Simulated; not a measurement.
**Run report: GeH₃BrCl₂O₂, nudged elastic band (part 2 of 2)**

Continued. System: GeH₃BrCl₂O₂. Method: RKS PBE/def2-SVP. It belongs to a series of runs on one base structure; here: band between the two ends.

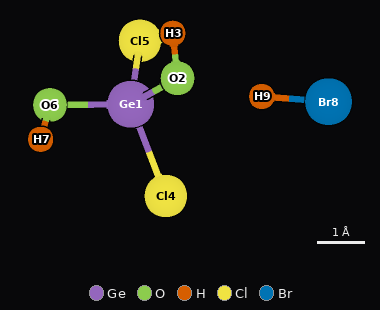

**Figure 1.** The structure as given in the input (ball-and-stick view, seen at a tilt; atoms are numbered from 1 in the order of the input). Sticks mark near contacts.

The last band as extended XYZ, continued:
```
9
Properties=species:S:1:pos:R:3:forces:R:3 image=2 energy=-155696.41223
Ge   -0.0934   -0.3198    0.0375   -0.0069  -0.0155  -0.0023
O     0.3360    0.0338    1.7389   -0.0014   0.0005  -0.0100
H    -0.4046   -0.2098    2.3313    0.0001   0.0054  -0.0057
Cl    1.7593   -0.5973   -0.9994   -0.0059  -0.0070  -0.0031
Cl   -1.2099    1.2734   -0.8916    0.0036  -0.0027   0.0049
O    -1.0998   -1.7776    0.1356   -0.0082  -0.0142  -0.0054
H    -1.6592   -1.8731   -0.6599   -0.0051  -0.0149  -0.0066
Br    1.4883    3.0983    1.8745    0.0113   0.0243   0.0313
H     1.0061    1.7245    1.9779    0.0125   0.0240  -0.0031
9
Properties=species:S:1:pos:R:3:forces:R:3 image=3 energy=-155695.91868
Ge    0.0781    0.0204    0.0919    0.0001   0.0000  -0.0001
O     0.3221    0.0587    1.9757   -0.0002   0.0001  -0.0001
H    -0.4652   -0.2839    2.4547    0.0001   0.0000   0.0001
Cl    1.9430   -0.4588   -0.8547    0.0000   0.0000   0.0000
Cl   -1.2501    1.2832   -1.0718    0.0000   0.0000   0.0001
O    -0.8943   -1.4730    0.2651    0.0000  -0.0003   0.0002
H    -1.4765   -1.5872   -0.5109    0.0001   0.0003  -0.0001
Br    1.1967    2.5705    1.1506    0.0000   0.0000   0.0000
H     0.6690    1.2222    2.0441    0.0000  -0.0001   0.0000
9
Properties=species:S:1:pos:R:3:forces:R:3 image=4 energy=-155696.83243
Ge    0.1616    0.3425   -0.0419    0.0018   0.0264  -0.0179
O     0.6916   -0.2313    2.1279    0.0287  -0.0215   0.0176
H    -0.1865   -0.6231    2.3333    0.0243  -0.0210  -0.0065
Cl    2.0381   -0.5670   -0.6045    0.0009   0.0021   0.0047
Cl   -0.7423    0.8774   -1.9857    0.0182  -0.0281  -0.0586
O    -1.1467   -0.7648    0.5198   -0.0072   0.0457   0.0181
H    -1.7827   -0.8462   -0.2215   -0.0079   0.0373   0.0253
Br    0.3984    2.5118    0.8620   -0.0521  -0.0002  -0.0246
H     0.6911    0.6531    2.5553   -0.0068  -0.0406   0.0419
9
Properties=species:S:1:pos:R:3:forces:R:3 image=5 energy=-155696.65268
Ge    0.2322    0.5636   -0.6405   -0.0106  -0.0158   0.0402
O     0.3093   -0.5220    3.0316   -0.0083   0.0266  -0.0304
H    -0.2864   -0.4846    2.2547   -0.0096   0.0000  -0.0172
Cl    1.8351   -0.8387   -0.9496    0.0085   0.0005   0.0203
Cl   -0.6972    0.9397   -2.5539    0.0047   0.0024   0.0076
O    -0.9975   -0.1215    0.4690    0.0221  -0.0176  -0.0336
H    -1.2923   -0.9932    0.1336   -0.0387   0.0009  -0.0058
Br    0.9604    2.5164    0.2942   -0.0129  -0.0040   0.0212
H     0.0591    0.2926    3.5054    0.0447   0.0069  -0.0022
9
Properties=species:S:1:pos:R:3:forces:R:3 image=6 energy=-155697.02727
Ge    0.2804    0.4556   -0.7500   -0.0113  -0.0045  -0.0119
O    -0.1959   -0.5681    2.5843    0.0002  -0.0071  -0.0177
H    -0.9481   -0.5031    3.2016   -0.0287   0.0083   0.0348
Cl    1.9962   -0.7641   -1.2405    0.0101   0.0033  -0.0106
Cl   -0.5003    1.3224   -2.5545    0.0030   0.0085   0.0008
O    -1.0092   -0.4518    0.0162   -0.0061  -0.0140  -0.0142
H    -0.7637   -0.6109    0.9793    0.0247   0.0078   0.0332
Br    1.0338    2.1590    0.6698   -0.0002  -0.0089   0.0143
H     0.2296    0.3132    2.6386    0.0082   0.0065  -0.0287
9
Properties=species:S:1:pos:R:3:forces:R:3 image=7 energy=-155697.05114
Ge    0.4740    0.2725   -0.6809    0.0021  -0.0014   0.0013
O    -0.6877   -0.2968    2.6246   -0.0039  -0.0004   0.0005
H    -1.4534    0.2998    2.7289   -0.0032   0.0104  -0.0049
Cl    1.9210   -0.5238   -2.0577    0.0002   0.0038  -0.0081
Cl   -0.8537    1.5868   -1.7701   -0.0054   0.0013   0.0076
O    -0.3860   -1.0480    0.0805    0.0064  -0.0091   0.0003
H    -0.5655   -0.8447    1.0538    0.0033  -0.0019   0.0011
Br    1.5902    1.5978    0.9028    0.0037  -0.0050   0.0018
H     0.0838    0.3086    2.6627   -0.0032   0.0023   0.0004
9
Properties=species:S:1:pos:R:3:forces:R:3 image=8 energy=-155697.08683
Ge    0.6713    0.1463   -0.4568   -0.0107  -0.0064  -0.0143
O    -1.0926   -0.0243    2.3212    0.0057  -0.0190   0.0044
H    -1.5545    0.6183    1.7428    0.0092   0.0097   0.0069
Cl    1.4572   -0.3287   -2.3953    0.0027  -0.0032   0.0067
Cl   -1.0422    1.4906   -0.6953    0.0034  -0.0006   0.0040
O     0.1761   -1.3441    0.3286    0.0058   0.0234  -0.0013
H    -0.3180   -1.0604    1.1569   -0.0007  -0.0050   0.0055
Br    2.2430    1.3356    0.7694    0.0012  -0.0032  -0.0008
H    -0.4176    0.5190    2.7732   -0.0166   0.0042  -0.0111
```

This output came from the following input.

The input:
```yaml
crystal:
  periodic: [false, false, false]
  atoms:
    - { symbol: Ge, position_ang: [-0.382393, -0.210424, -0.180415] }
    - { symbol: O, position_ang: [-0.07389, 0.333293, 1.504659] }
    - { symbol: H, position_ang: [-0.900686, 0.633663, 1.934021] }
    - { symbol: Cl, position_ang: [1.573183, -0.331277, -1.053856] }
    - { symbol: Cl, position_ang: [-1.671448, 1.178989, -1.182776] }
    - { symbol: O, position_ang: [-1.23443, -1.765377, -0.226864] }
    - { symbol: H, position_ang: [-0.63344, -2.489344, 0.039646] }
    - { symbol: Br, position_ang: [2.174833, 2.506304, 2.623762] }
    - { symbol: H, position_ang: [1.270972, 1.496472, 2.086523] }
basis:
  gaussian: { orbitals: def2-SVP }
hamiltonian:
  xc: pbe
neb:
  order_check: false
  images: 7
  f_tol: 0.05
  max_iterations: 60
  final_atoms:
    - { symbol: Ge, position_ang: [0.67132788, 0.14633237, -0.45677454] }
    - { symbol: O, position_ang: [-1.09262846, -0.02426702, 2.32121094] }
    - { symbol: H, position_ang: [-1.55447745, 0.61825169, 1.74279014] }
    - { symbol: Cl, position_ang: [1.45722175, -0.32867241, -2.39533328] }
    - { symbol: Cl, position_ang: [-1.04224454, 1.49058407, -0.69531687] }
    - { symbol: O, position_ang: [0.17606806, -1.34413193, 0.32860372] }
    - { symbol: H, position_ang: [-0.31804619, -1.06041568, 1.15688595] }
    - { symbol: Br, position_ang: [2.24304294, 1.33559154, 0.7694027] }
    - { symbol: H, position_ang: [-0.41756299, 0.51902636, 2.77323125] }
  initial_path:
    images:
      - { positions_ang: [[-0.382393, -0.210424, -0.180415], [-0.07389, 0.333293, 1.504659], [-0.900686, 0.633663, 1.934021], [1.573183, -0.331277, -1.053856], [-1.671448, 1.178989, -1.182776], [-1.23443, -1.765377, -0.226864], [-0.63344, -2.489344, 0.039646], [2.174833, 2.506304, 2.623762], [1.270972, 1.496472, 2.086523]] }
      - { positions_ang: [[-0.28472666, -0.16869879, -0.13227515], [-0.05895189, 0.27672157, 1.66016292], [-0.90646329, 0.43499137, 2.06903745], [1.707219, -0.26596021, -0.96662083], [-1.51623085, 1.30868703, -1.10314469], [-1.1263709, -1.70810105, -0.2904237], [-0.78994316, -2.35489924, 0.10923779], [1.97865217, 2.42081954, 2.14862524], [1.11951658, 1.40873877, 2.05010097]] }
      - { positions_ang: [[-0.18706032, -0.12697358, -0.08413531], [-0.04401378, 0.22015014, 1.81566684], [-0.91224058, 0.23631974, 2.2040539], [1.841255, -0.20064342, -0.87938566], [-1.3610137, 1.43838506, -1.02351338], [-1.01831179, -1.6508251, -0.35398341], [-0.94644632, -2.22045448, 0.17882957], [1.78247134, 2.33533509, 1.67348849], [0.96806115, 1.32100554, 2.01367895]] }
      - { positions_ang: [[-0.08939398, -0.08524837, -0.03599546], [-0.02907567, 0.16357871, 1.97117076], [-0.91801787, 0.03764812, 2.33907035], [1.97529099, -0.13532663, -0.79215049], [-1.20579654, 1.5680831, -0.94388207], [-0.91025269, -1.59354915, -0.41754311], [-1.10294949, -2.08600972, 0.24842136], [1.58629052, 2.24985063, 1.19835173], [0.81660573, 1.23327231, 1.97725692]] }
      - { positions_ang: [[0.00827236, -0.04352316, 0.01214439], [-0.01413756, 0.10700728, 2.12667469], [-0.92379516, -0.16102351, 2.4740868], [2.10932699, -0.07000985, -0.70491532], [-1.05057939, 1.69778113, -0.86425076], [-0.80219359, -1.5362732, -0.48110282], [-1.25945265, -1.95156496, 0.31801314], [1.39010969, 2.16436618, 0.72321498], [0.66515031, 1.14553908, 1.9408349]] }
      - { positions_ang: [[0.17403624, 0.00394072, -0.10508534], [-0.28376029, 0.07418871, 2.17530875], [-1.08146573, 0.03379529, 2.29126263], [1.94630068, -0.13467549, -1.12751981], [-1.04849568, 1.64598186, -0.82201729], [-0.55762818, -1.48823788, -0.27867618], [-1.02410103, -1.72877764, 0.52773135], [1.603343, 1.95717252, 0.73476191], [0.39447199, 0.9889109, 2.14893399]] }
      - { positions_ang: [[0.33980012, 0.05140461, -0.22231508], [-0.55338301, 0.04137013, 2.22394281], [-1.2391363, 0.22861409, 2.10843847], [1.78327437, -0.19934113, -1.5501243], [-1.04641197, 1.5941826, -0.77978381], [-0.31306276, -1.44020256, -0.07624955], [-0.78874942, -1.50599032, 0.73744955], [1.81657631, 1.74997886, 0.74630884], [0.12379366, 0.83228272, 2.35703307]] }
      - { positions_ang: [[0.505564, 0.09886849, -0.33954481], [-0.82300574, 0.00855156, 2.27257687], [-1.39680688, 0.42343289, 1.92561431], [1.62024806, -0.26400677, -1.97272879], [-1.04432825, 1.54238333, -0.73755034], [-0.06849735, -1.39216724, 0.12617708], [-0.5533978, -1.283203, 0.94716775], [2.02980963, 1.5427852, 0.75785577], [-0.14688466, 0.67565454, 2.56513216]] }
      - { positions_ang: [[0.67132788, 0.14633237, -0.45677454], [-1.09262846, -0.02426702, 2.32121094], [-1.55447745, 0.61825169, 1.74279014], [1.45722175, -0.32867241, -2.39533328], [-1.04224454, 1.49058407, -0.69531687], [0.17606806, -1.34413193, 0.32860372], [-0.31804619, -1.06041568, 1.15688595], [2.24304294, 1.33559154, 0.7694027], [-0.41756299, 0.51902636, 2.77323125]] }
```

Launched with:
```bash
dft run input.yaml --threads 4 --pin off --max-ram 5120MiB --backend cpu --events-out ev --progress --plain --runs-dir out
```

Results in brief:

```json
{"quantity": "outcome", "value": "converged"}
{"quantity": "highest image above the start", "value": "0.497 eV"}
{"quantity": "highest image above the end", "value": "1.168 eV"}
{"quantity": "hardware", "value": "4 threads of Arm Neoverse V2, 24 GiB of memory available, shared host"}
{"quantity": "wall time", "value": "10 min (CPU time 40 min)"}
{"quantity": "peak memory", "value": "0.21 GiB"}
```

Whether the highest image is a saddle point, and of what order, was not checked.
